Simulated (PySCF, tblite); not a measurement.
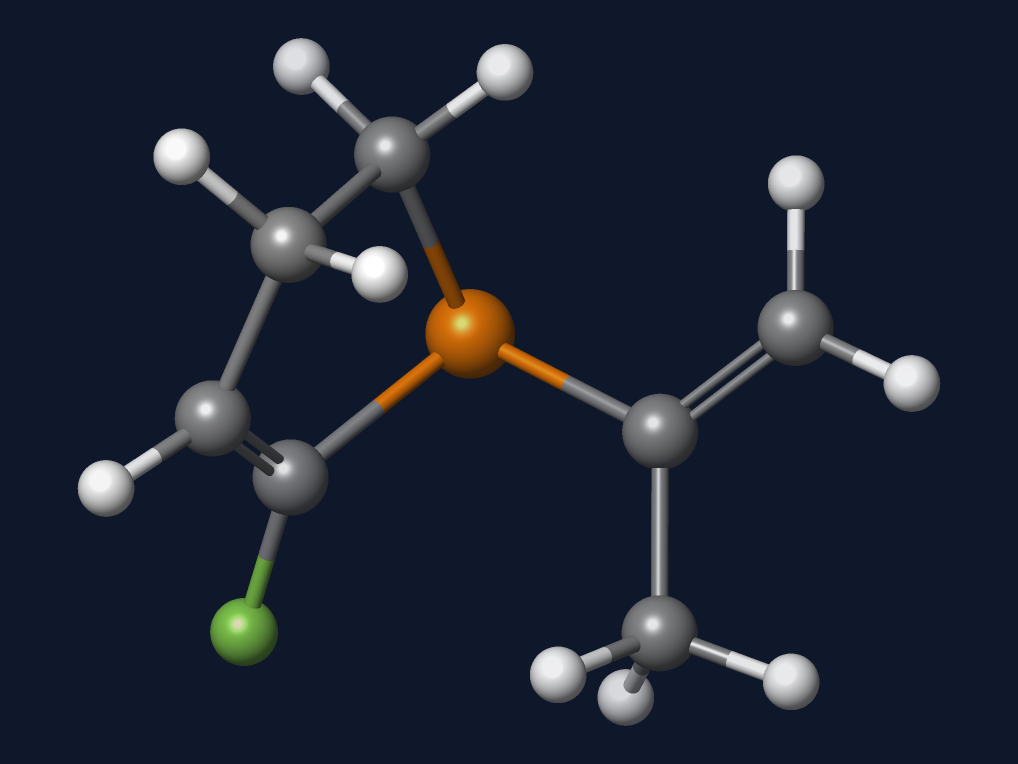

Double and triple bonds are drawn as two and three sticks. Colours: carbon grey, phosphorus orange, fluorine green, hydrogen white.

The geometry was computed by an optimisation with GFN2-xTB. A GFN2-xTB frequency run at this geometry shows a minimum.

Identify the structure.

Formula C7H10FP. As SMILES it reads `C=C(C)P1CCC=C1F`. Independent rings (smallest set): 1 of 5 members. Among its groups: alkene, C–F bond. This geometry has C1 symmetry. Coordination: 4 C trigonal planar; 3 C tetrahedral; 1 P trigonal pyramidal.

The parts below concern this one geometry. Atoms keep their numbers from picture to picture.

Shape

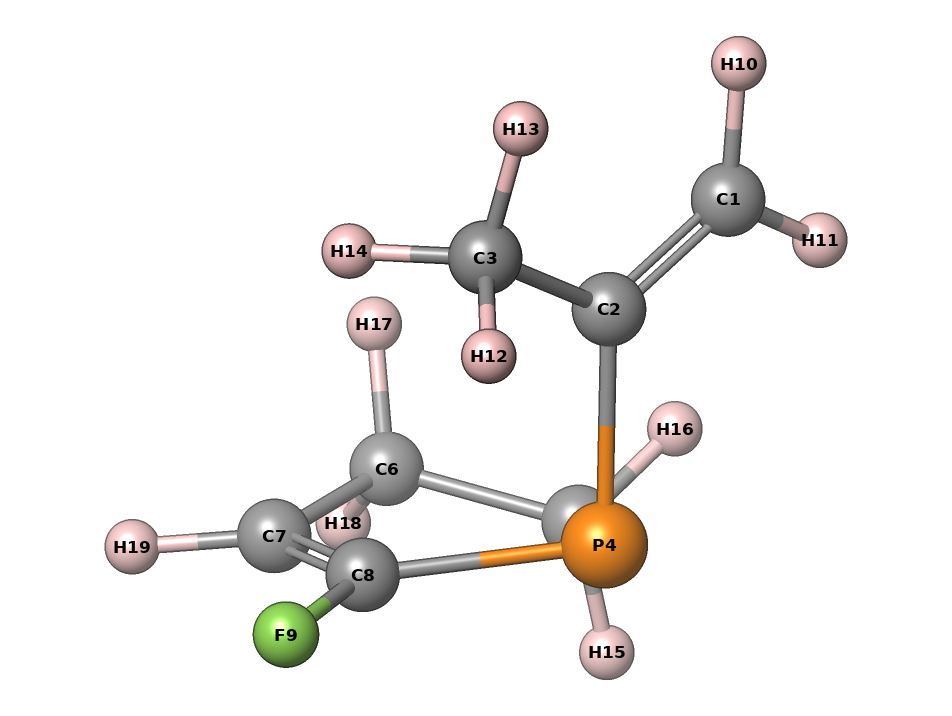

C5 lies behind P4. The molecule seen nearly along the P4–C5 bond, P4 in front. Atoms fade into the background with distance from the viewer. A GFN2-xTB frequency run at this geometry shows a minimum.

> What is the torsion angle C2–P4–C5–C6? The sign is positive where the front bond must turn clockwise to cover the back bond.

−75°, synclinal (gauche).

Ring current

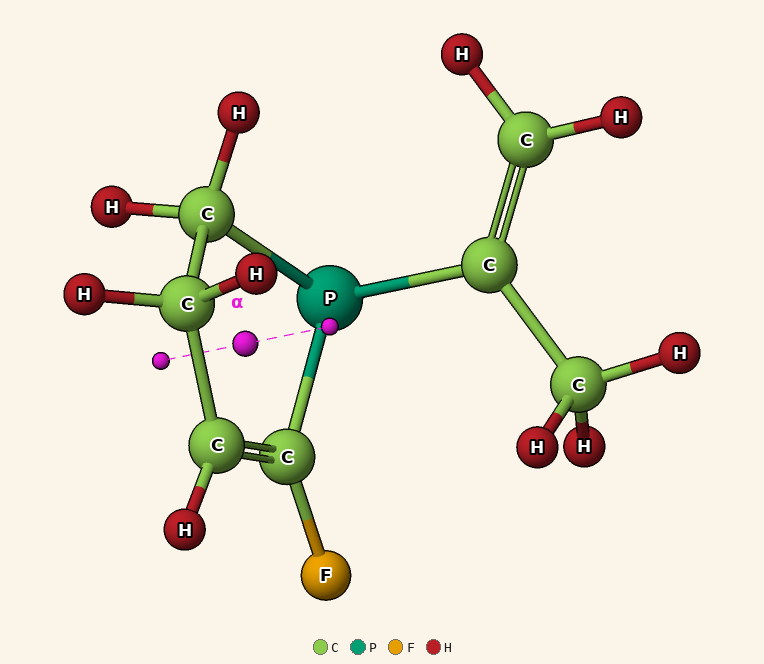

The small points mark where nucleus-independent chemical shifts (NICS) were computed: at the centre of each lettered ring and 1 Å above and below it. A GFN2-xTB frequency run at this geometry shows a minimum. Method: GIAO PBE0/pcSseg-1 NMR shielding, non-relativistic, gas phase (PySCF 2.14.0).

Give NICS(0), NICS(1) and the out-of-plane component NICS(1)zz for each ring (means of the two sides).

```tsv
ring	members	NICS(0)	NICS(1)	NICS(1)zz
α	C4P	−4.6	−3.4	−1.5
```

Values in ppm.

> What do the values say about the ring currents?

Ring α: weak, as in a non-aromatic ring. NICS is one index among several.

Electronic properties

A GFN2-xTB frequency run at this geometry shows a minimum. Properties computed with PBE0/pcSseg-1, gas phase (PySCF 2.14.0).

> What is the HOMO–LUMO gap?

6.52 eV.

> What is the dipole moment?

2.41 D.

> Estimate the HOMO energy (Kohn–Sham orbital).

−6.56 eV.

Charges

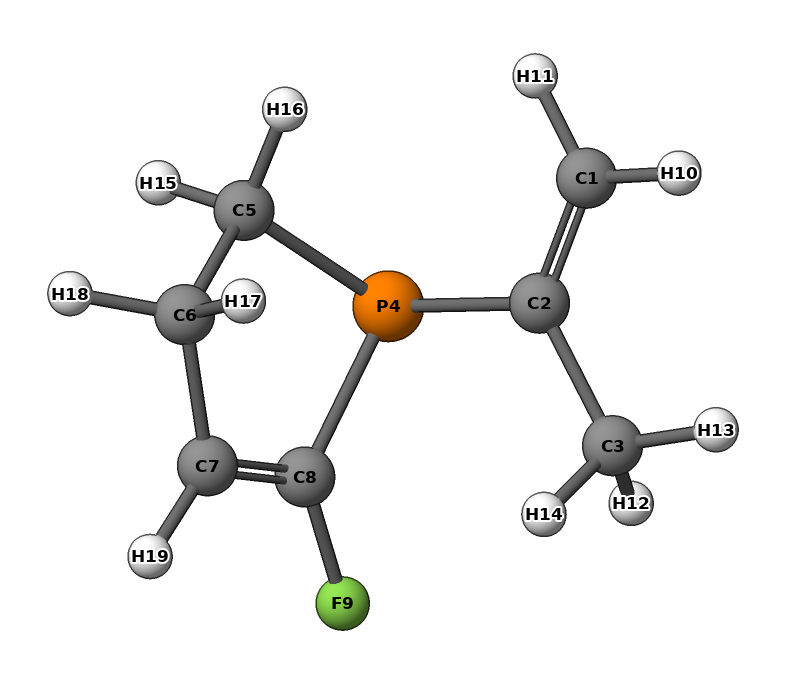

The questions are on Hirshfeld charges. A GFN2-xTB frequency run at this geometry shows a minimum. Properties computed with PBE0/pcSseg-1, gas phase (PySCF 2.14.0).

List the Hirshfeld charges.

| atom | value (e) |
| --- | --- |
| C1 | −0.12 |
| C2 | −0.04 |
| C3 | −0.12 |
| P4 | 0.15 |
| C5 | −0.11 |
| C6 | −0.07 |
| C7 | −0.07 |
| C8 | 0.03 |
| F9 | −0.09 |
| H10 | 0.04 |
| H11 | 0.04 |
| H12 | 0.04 |
| H13 | 0.05 |
| H14 | 0.04 |
| H15 | 0.04 |
| H16 | 0.04 |
| H17 | 0.04 |
| H18 | 0.05 |
| H19 | 0.05 |

The geometry is semi-empirical. Around P such bond lengths and angles can be off by a tenth of an ångström or more and by several degrees, and values that hang on the shape move with them.

Wall-clock times with 19 atoms in the input: PBE0/pcSseg-1 NMR shielding in PySCF, 43 s, on one thread of Arm Neoverse V2. The hosts were shared, so the times are rough.
